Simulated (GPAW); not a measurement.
# Ballistic transport through ethene-1,2-dithiol between two Cu chains, cheap and dear

Wanted: the zero-bias transmission of ethene-1,2-dithiol between two Cu chains on a ladder of levels, with run times.

Program: GPAW 26.7.0. Level of theory: GPAW LCAO, PAW setups; Landauer transmission from Green's functions with principal layers (ASE), zero bias. Results are calculated unless marked as measured.

## (1) Starting point

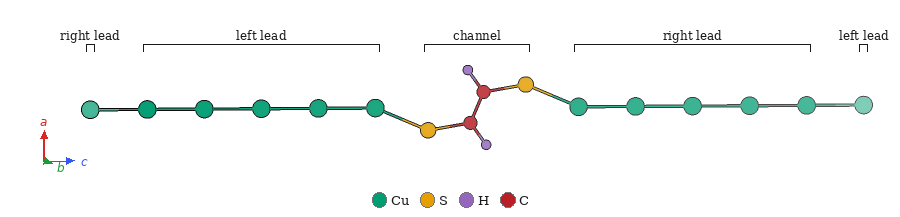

The cell as given, from the side, with the c axis across the page (copper teal, sulfur orange, hydrogen purple, carbon red). Some periodic images of atoms are drawn too.

The cell holds 16 atoms: 10 Cu, 2 S, 2 H and 2 C. Its edges and angles: a = 9.496 Å, b = 9.000 Å, c = 28.892 Å, α = 90.0°, β = 90.0°, γ = 90.0°. Regions: left lead, 5 atoms (5 Cu); channel, 6 atoms (2 S, 2 H and 2 C); right lead, 5 atoms (5 Cu). Vacuum lies along a and b. The structure is stacked along c, and the current runs across the ab planes.

## (2) Double-zeta polarised basis

Localised orbitals split the wire into layers that couple to their neighbours alone, which is what the Green's function method needs; double zeta with polarisation is the usual level for numbers.

The input, run.py:

```python
import json
import numpy as np
from ase import Atoms
from ase.transport.calculators import TransportCalculator
from gpaw import GPAW, FermiDirac
from gpaw.lcao.tools import get_lcao_hamiltonian
from scipy.linalg import eigh

# The junction with lead layers at both ends, along the third cell vector
device = Atoms(
    ['Cu', 'Cu', 'Cu', 'Cu', 'Cu', 'S', 'H', 'C', 'C', 'H', 'S', 'Cu', 'Cu', 'Cu', 'Cu', 'Cu'],
    positions=[
        [4.74817, 4.50000, 1.15000],
        [4.74817, 4.50000, 3.45000],
        [4.74817, 4.50000, 5.75000],
        [4.74817, 4.50000, 8.05000],
        [4.74817, 4.50000, 10.35000],
        [3.84500, 4.50000, 12.47612],
        [6.24634, 4.50000, 14.07687],
        [4.13260, 4.50000, 14.18296],
        [5.36375, 4.50000, 14.70936],
        [3.25000, 4.50000, 14.81546],
        [5.65135, 4.50000, 16.41621],
        [4.74817, 4.50000, 18.54233],
        [4.74817, 4.50000, 20.84233],
        [4.74817, 4.50000, 23.14233],
        [4.74817, 4.50000, 25.44233],
        [4.74817, 4.50000, 27.74233]],
    cell=[[9.49634, 0.0, 0.0], [0.0, 9.0, 0.0], [0.0, 0.0, 28.89233]],
    pbc=True)

# One principal layer of the lead: the first 3 atoms of the device
lead = Atoms(
    ['Cu', 'Cu', 'Cu'],
    positions=[
        [4.74817, 4.50000, 1.15000],
        [4.74817, 4.50000, 3.45000],
        [4.74817, 4.50000, 5.75000]],
    cell=[[9.49634, 0.0, 0.0], [0.0, 9.0, 0.0], [0.0, 0.0, 6.9]],
    pbc=True)

settings = dict(mode='lcao', basis='dzp', xc='PBE', h=0.2,
                occupations=FermiDirac(0.1), maxiter=250,
                mixer=dict(beta=0.1, nmaxold=8, weight=100.0),
                convergence=dict(density=0.0001))
energies = np.arange(-2, 2 + 1e-9, 0.05)
eta = 0.0001
n1, n2 = 1, 1
# k and -k transmit alike, so half of the mesh across the current serves
mesh = [(i, j) for i in range(n1) for j in range(n2) if (i, j) <= (-i % n1, -j % n2)]
weights = np.array([1 if (i, j) == (-i % n1, -j % n2) else 2 for i, j in mesh]) / (n1 * n2)

# [... helper functions left out ...]
fermi_lead = ground_state(lead, (1, 1, 16), 'lead.txt')
fermi_device = ground_state(device, (1, 1, 3), 'device.txt')
# [... loop over the mesh left out, but for ...]
        # Shift the lead onto the potential of the device's first layer
        shift = ((H[:, 0, 0] - H0[:, 0, 0]) / S0[0, 0]).real.mean()
# [...]
kT = 8.617333e-5 * 500
bias = [0.1, 0.2, 0.5, 1.0, 1.5, 2.0]
# [... integrals and printing left out ...]
```

Run with:

```bash
$ OMP_NUM_THREADS=1 OPENBLAS_NUM_THREADS=1 python run.py
```

The program printed:

```text
basis functions: device 212, principal layer 45
Fermi level: lead -3.7239 eV, device -3.6723 eV; lead shifted by -0.0274 eV
largest coupling past the next layer 4.59e-05 eV, largest misfit of the first layer 0.063 eV
  E-E_F (eV)   T (one spin)  [channel counts left out]
    -2.000    3.9393e-01
    -1.950    3.4713e-01
    -1.900    2.7665e-01
    -1.850    1.9400e-01
    -1.800    1.1378e-01
    -1.750    3.1114e-01
    -1.700    6.3955e-01
    -1.650    1.2024e+00
    -1.600    1.4166e+00
    -1.550    1.3963e+00
    -1.500    1.3594e+00
    -1.450    1.3276e+00
    -1.400    1.2721e+00
    -1.350    1.1646e+00
    -1.300    1.0067e+00
    -1.250    8.8290e-01
[...]
1.650    2.8586e-04
     1.700    3.2254e-04
     1.750    3.6175e-04
     1.800    4.0357e-04
     1.850    4.4808e-04
     1.900    4.9538e-04
     1.950    5.4555e-04
     2.000    5.9870e-04
conductance at 500 K: 0.0035092 G0 a cell; thermopower 284.3 uV/K
current from the zero-bias T(E) at 0.1 V: 0.03076 uA
current from the zero-bias T(E) at 0.2 V: 0.087284 uA
current from the zero-bias T(E) at 0.5 V: 0.8994 uA
current from the zero-bias T(E) at 1.0 V: 4.5903 uA
current from the zero-bias T(E) at 1.5 V: 10.846 uA
current from the zero-bias T(E) at 2.0 V: 25.059 uA
```

Elapsed: 70 s, on 1 thread of Arm Neoverse N1, shared host; peak memory 0.99 GiB.

Numbers from this step:

```yaml
conductance: 0.003509 G₀
largest_coupling_past_the_next_principal_layer: 4.59e-5 eV
largest_misfit_of_the_first_principal_layer: 0.06292 eV
shift_that_aligns_the_lead: -0.02744 eV
basis_functions_of_the_junction: 212
basis_functions_of_a_principal_layer: 45
transmission_at_the_fermi_level_one_spin: 0.001393
```

One spin. Table of transmission, zone mean by energy, zero at the Fermi level:

```csv
energy (eV),"transmission, zone mean"
-2.0000,0.394
-1.7500,0.311
-1.6000,1.42
-1.5000,1.36
-1.2500,0.883
-1.1500,1.12
-1.0000,0.874
-0.9500,1.01
-0.7500,0.392
-0.5000,0.235
-0.2500,0.145
0.0000,0.00139
0.2500,3.6e-4
0.5000,8.6e-5
0.7500,5.4e-6
1.0000,1.2e-5
1.2500,7.5e-5
1.5000,1.9e-4
1.7500,3.6e-4
2.0000,6.0e-4
```

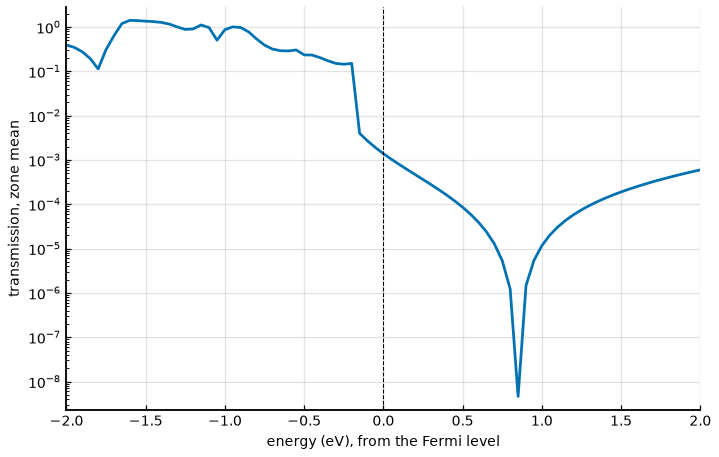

Transmission, zone mean against energy.

Not self-consistent under bias; the bias window is split evenly. Current through one cell, from the zero-bias transmission against bias:

```csv
bias (V),"current through one cell, from the zero-bias transmission (μA)"
0.100,0.0308
0.200,0.0873
0.500,0.899
1.000,4.59
1.500,10.8
2.000,25.1
```

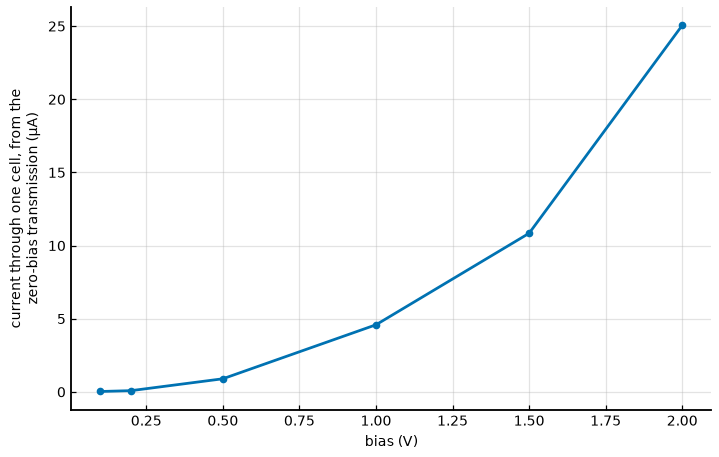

Current through one cell, from the zero-bias transmission against bias.

Transmission of the three most open eigenchannels against energy, zero at the Fermi level:

```csv
energy (eV),channel 1,channel 2,channel 3
-2.000,0.394,0,0
-1.500,0.995,0.331,0.0337
-1.000,0.814,0.0485,0.0117
-0.500,0.142,0.0809,0.0126
0.000,0.00139,4.5e-12,0
0.500,8.6e-5,0,0
1.000,1.2e-5,0,0
1.500,1.9e-4,0,0
2.000,6.0e-4,0,0
```

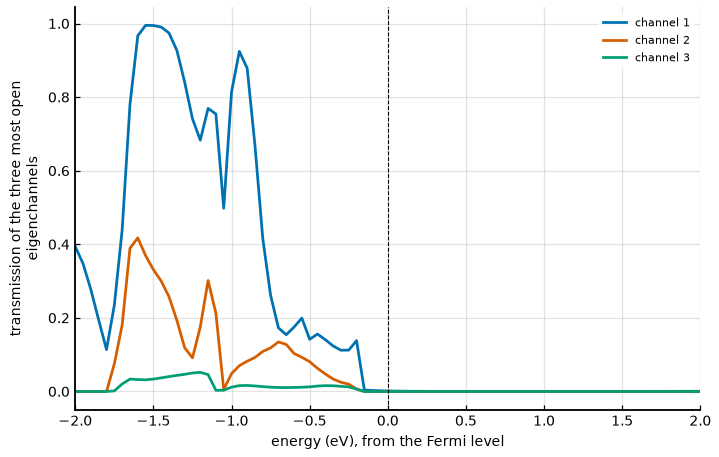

Transmission of the three most open eigenchannels, plotted against energy.

Couplings past the next layer reach 4.6e-5 eV, small enough to drop; the matrix elements of the cell's first layer differ from the bulk lead's by up to 0.063 eV. That layer keeps its own values in the calculation, and only beyond it is the lead taken as perfect. The Fermi levels of lead and junction count from different zeros of potential, one for each periodic cell; with both set to zero, the small remaining shift is what aligns them. By hand: G = 0.003509 × 77.48 μS = 0.272 μS, a resistance of 3678 kΩ; at 0.1 V a linear junction would pass 0.0272 μA, and the integral over the bias window gives 0.0308 μA.

## (3) Single-zeta polarised basis

The second zeta is dropped, the polarisation orbitals stay.

Edit run.py of step 2 so:

```diff
@@ -41,3 +41,3 @@
 
-settings = dict(mode='lcao', basis='dzp', xc='PBE', h=0.2,
+settings = dict(mode='lcao', basis='szp(dzp)', xc='PBE', h=0.2,
                 occupations=FermiDirac(0.1), maxiter=250,
```

The program printed:

```text
basis functions: device 134, principal layer 27
Fermi level: lead -3.7624 eV, device -3.8108 eV; lead shifted by -0.0148 eV
largest coupling past the next layer 4.61e-05 eV, largest misfit of the first layer 0.062 eV
  E-E_F (eV)   T (one spin)  [channel counts left out]
    -2.000    3.0666e-01
    -1.950    2.8687e-01
    -1.900    2.4543e-01
    -1.850    1.8653e-01
    -1.800    1.1898e-01
    -1.750    8.4376e-02
    -1.700    5.9331e-01
    -1.650    1.1282e+00
    -1.600    1.4065e+00
    -1.550    1.4458e+00
    -1.500    1.4061e+00
    -1.450    1.3410e+00
    -1.400    1.2446e+00
    -1.350    1.1058e+00
    -1.300    9.3790e-01
    -1.250    8.2115e-01
[...]
1.650    8.9549e-05
     1.700    1.1084e-04
     1.750    1.3447e-04
     1.800    1.6048e-04
     1.850    1.8895e-04
     1.900    2.1994e-04
     1.950    2.5354e-04
     2.000    2.8986e-04
conductance at 500 K: 0.0088471 G0 a cell; thermopower 259 uV/K
current from the zero-bias T(E) at 0.1 V: 0.077816 uA
current from the zero-bias T(E) at 0.2 V: 0.21695 uA
current from the zero-bias T(E) at 0.5 V: 1.5489 uA
current from the zero-bias T(E) at 1.0 V: 5.9044 uA
current from the zero-bias T(E) at 1.5 V: 13.783 uA
current from the zero-bias T(E) at 2.0 V: 30.119 uA
```

Wall time 73 s (1 thread); peak memory 0.97 GiB.

Numbers from this step:

```yaml
conductance: 0.008847 G₀
largest_coupling_past_the_next_principal_layer: 4.61e-5 eV
largest_misfit_of_the_first_principal_layer: 0.06153 eV
shift_that_aligns_the_lead: -0.01481 eV
basis_functions_of_the_junction: 134
basis_functions_of_a_principal_layer: 27
transmission_at_the_fermi_level_one_spin: 0.002873
```

One spin. Table of transmission, zone mean by energy, zero at the Fermi level:

```
energy (eV)  transmission, zone mean
     -2.000                    0.307
     -1.800                    0.119
     -1.600                     1.41
     -1.550                     1.45
     -1.400                     1.24
     -1.200                    0.859
     -1.150                     1.15
     -1.000                    0.729
     -0.900                     1.07
     -0.800                    0.866
     -0.600                    0.317
     -0.400                    0.230
     -0.200                    0.160
      0.000                  0.00287
      0.200                  0.00120
      0.400                   5.7e-4
      0.600                   2.6e-4
      0.800                   1.0e-4
      1.000                   2.5e-5
      1.200                   7.7e-8
      1.400                   1.7e-5
      1.600                   7.1e-5
      1.800                   1.6e-4
      2.000                   2.9e-4
```

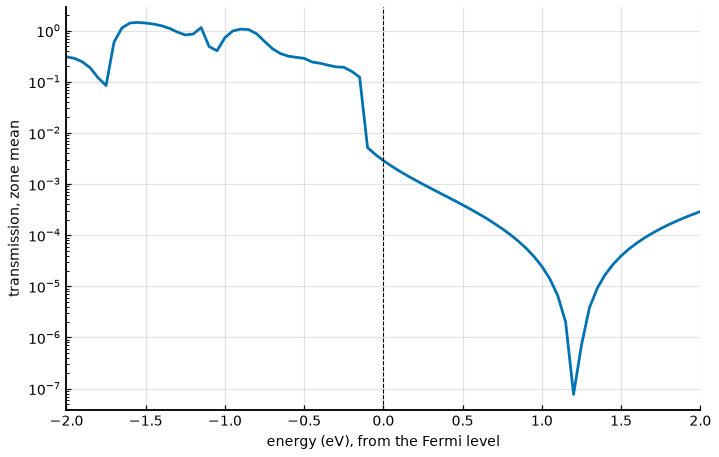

Transmission, zone mean against energy.

Not self-consistent under bias; the bias window is split evenly. Current through one cell, from the zero-bias transmission against bias:

| bias (V) | current through one cell, from the zero-bias transmission (μA) |
| --- | --- |
| 0.100 | 0.0778 |
| 0.200 | 0.217 |
| 0.500 | 1.55 |
| 1.000 | 5.90 |
| 1.500 | 13.8 |
| 2.000 | 30.1 |

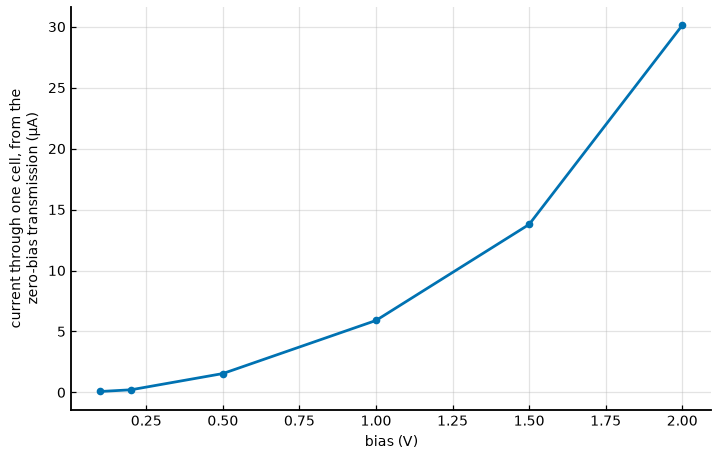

Current through one cell, from the zero-bias transmission against bias.

Table of transmission of the three most open eigenchannels by energy, zero at the Fermi level:

| energy (eV) | channel 1 | channel 2 | channel 3 |
| --- | --- | --- | --- |
| -2.000 | 0.307 | 0 | 0 |
| -1.500 | 0.996 | 0.372 | 0.0385 |
| -1.000 | 0.665 | 0.0520 | 0.0117 |
| -0.500 | 0.173 | 0.0962 | 0.0175 |
| 0.000 | 0.00287 | 2.7e-11 | 0 |
| 0.500 | 3.9e-4 | 0 | 0 |
| 1.000 | 2.5e-5 | 0 | 0 |
| 1.500 | 3.9e-5 | 0 | 0 |
| 2.000 | 2.9e-4 | 0 | 0 |

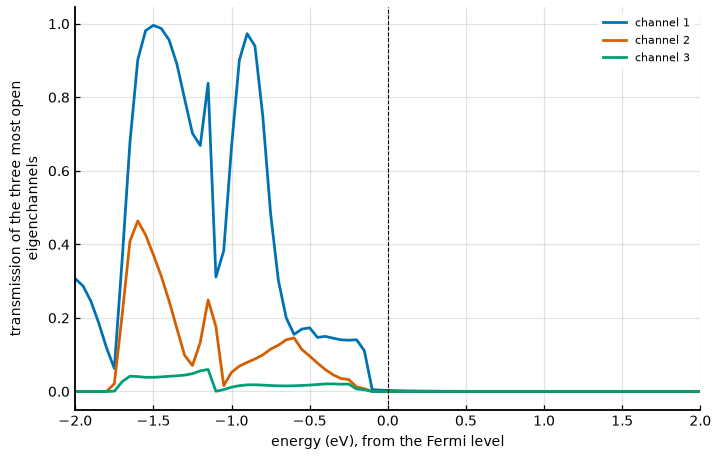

Transmission of the three most open eigenchannels against energy.

The conductance, 0.00885 G₀, lies 152 % above that of the dzp run.

## (4) Minimal basis

The minimal basis is the cheapest rung: no second zeta and no polarisation.

Edit run.py of step 3 so:

```diff
@@ -41,3 +41,3 @@
 
-settings = dict(mode='lcao', basis='szp(dzp)', xc='PBE', h=0.2,
+settings = dict(mode='lcao', basis='sz(dzp)', xc='PBE', h=0.2,
                 occupations=FermiDirac(0.1), maxiter=250,
```

The program printed:

```text
basis functions: device 78, principal layer 18
Fermi level: lead -3.5613 eV, device -3.6551 eV; lead shifted by -0.0371 eV
largest coupling past the next layer 4.64e-05 eV, largest misfit of the first layer 0.037 eV
  E-E_F (eV)   T (one spin)  [channel counts left out]
    -2.000    2.0351e-01
    -1.950    1.9186e-01
    -1.900    1.6284e-01
[...]
1.950    1.6110e-03
     2.000    1.7926e-03
conductance at 500 K: 0.016615 G0 a cell; thermopower 288.2 uV/K
current from the zero-bias T(E) at 0.1 V: 0.15034 uA
current from the zero-bias T(E) at 0.2 V: 0.43655 uA
current from the zero-bias T(E) at 0.5 V: 2.3952 uA
current from the zero-bias T(E) at 1.0 V: 6.6395 uA
current from the zero-bias T(E) at 1.5 V: 16.535 uA
current from the zero-bias T(E) at 2.0 V: 35.337 uA
```

It took 50 s on 1 thread; peak memory 0.92 GiB.

Numbers from this step:

* conductance: 0.01662 G₀
* largest coupling past the next principal layer: 4.64e-5 eV
* largest misfit of the first principal layer: 0.03710 eV
* shift that aligns the lead: -0.03706 eV
* basis functions of the junction: 78
* basis functions of a principal layer: 18
* transmission at the Fermi level (one spin): 0.002261

The conductance, 0.0166 G₀, lies 373 % above that of the dzp run. At -0.15 eV T drops to or jumps from 0.659 where the lead's channel count changes: a band edge of the lead lies in the thermal window, and enters the average.

## (5) RPBE in the dzp basis: xc = "RPBE"

Back in the dzp basis, the functional changes from PBE to RPBE, to set the spread between functionals beside that between bases.

Edit run.py of step 4 so:

```diff
@@ -41,3 +41,3 @@
 
-settings = dict(mode='lcao', basis='sz(dzp)', xc='PBE', h=0.2,
+settings = dict(mode='lcao', basis='dzp', xc='RPBE', h=0.2,
                 occupations=FermiDirac(0.1), maxiter=250,
```

The program printed:

```text
basis functions: device 212, principal layer 45
Fermi level: lead -3.5643 eV, device -3.5296 eV; lead shifted by -0.0301 eV
largest coupling past the next layer 5.01e-05 eV, largest misfit of the first layer 0.061 eV
  E-E_F (eV)   T (one spin)  [channel counts left out]
    -2.000    4.0943e-01
    -1.950    3.6105e-01
    -1.900    2.8789e-01
[...]
1.950    5.7630e-04
     2.000    6.3112e-04
conductance at 500 K: 0.0033352 G0 a cell; thermopower 298.3 uV/K
current from the zero-bias T(E) at 0.1 V: 0.029446 uA
current from the zero-bias T(E) at 0.2 V: 0.084915 uA
current from the zero-bias T(E) at 0.5 V: 0.89098 uA
current from the zero-bias T(E) at 1.0 V: 4.5662 uA
current from the zero-bias T(E) at 1.5 V: 10.785 uA
current from the zero-bias T(E) at 2.0 V: 24.68 uA
```

Elapsed: 70 s, on 1 thread; peak memory 0.98 GiB.

This step gave:

```yaml
conductance: 0.003335 G₀
largest_coupling_past_the_next_principal_layer: 5.01e-5 eV
largest_misfit_of_the_first_principal_layer: 0.06061 eV
shift_that_aligns_the_lead: -0.03005 eV
basis_functions_of_the_junction: 212
basis_functions_of_a_principal_layer: 45
transmission_at_the_fermi_level_one_spin: 0.001208
```

One spin. Table of transmission, zone mean by energy, zero at the Fermi level:

```csv
energy (eV),"transmission, zone mean"
-2.000,0.409
-1.800,0.119
-1.600,1.43
-1.400,1.28
-1.200,0.911
-1.150,1.15
-1.000,0.888
-0.950,1.00
-0.800,0.520
-0.600,0.293
-0.400,0.202
-0.200,0.164
0.000,0.00121
0.200,3.9e-4
0.400,1.3e-4
0.600,2.6e-5
0.800,2.6e-8
1.000,1.8e-5
1.200,7.0e-5
1.400,1.5e-4
1.600,2.7e-4
1.800,4.3e-4
2.000,6.3e-4
```

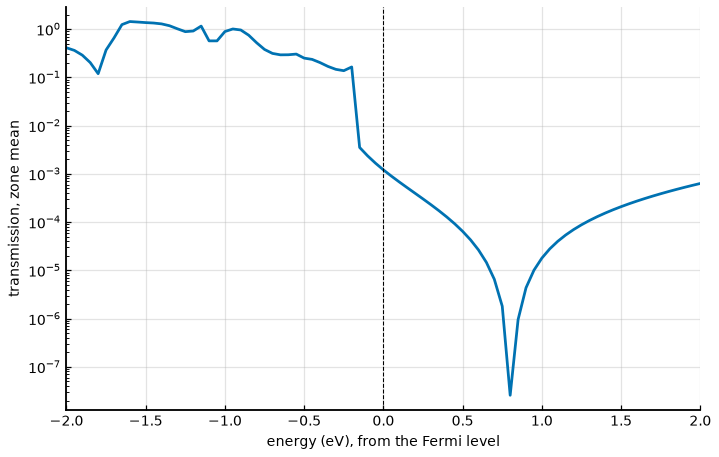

Transmission, zone mean, plotted against energy.

The conductance, 0.00334 G₀, lies 5.0 % below that of the dzp run.

## (6) All levels side by side

Times are for 1 thread of Arm Neoverse N1, shared host. The runs compared:

```csv
no.,run,conductance (G₀),time,memory (GiB)
1,dzp,0.003509,70 s,0.99
2,szp,0.008847,73 s,0.97
3,sz,0.01662,50 s,0.92
4,dzp RPBE,0.003335,70 s,0.98
```

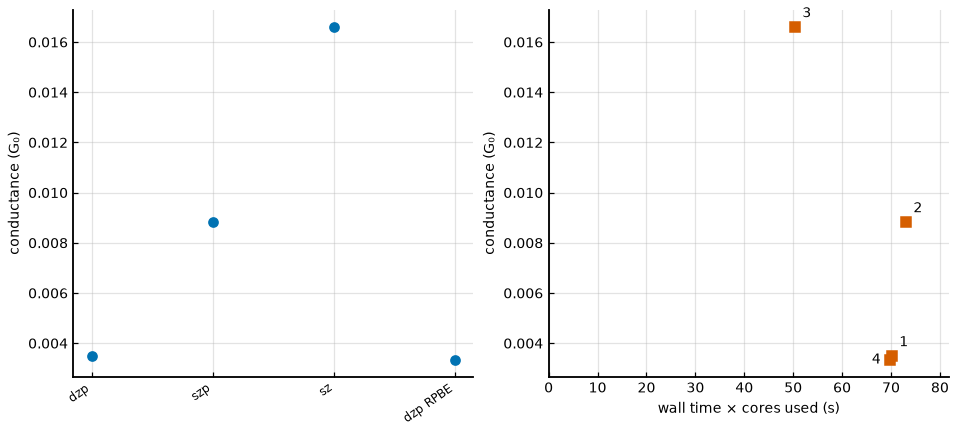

The series as plots; the last panel sets the first result against cost, with the runs numbered as in the table.

[end of part 1 of 2]

[Logs are printed without paths, hosts, clocks, repeated set-up lines and the standing remarks that a program may print on its own settings, such as how far it seeks lower states.]

[Hosts, paths, dates, database ids (printed as entryN), source tags and the programs' standing remarks are cut or masked in the printed files.]
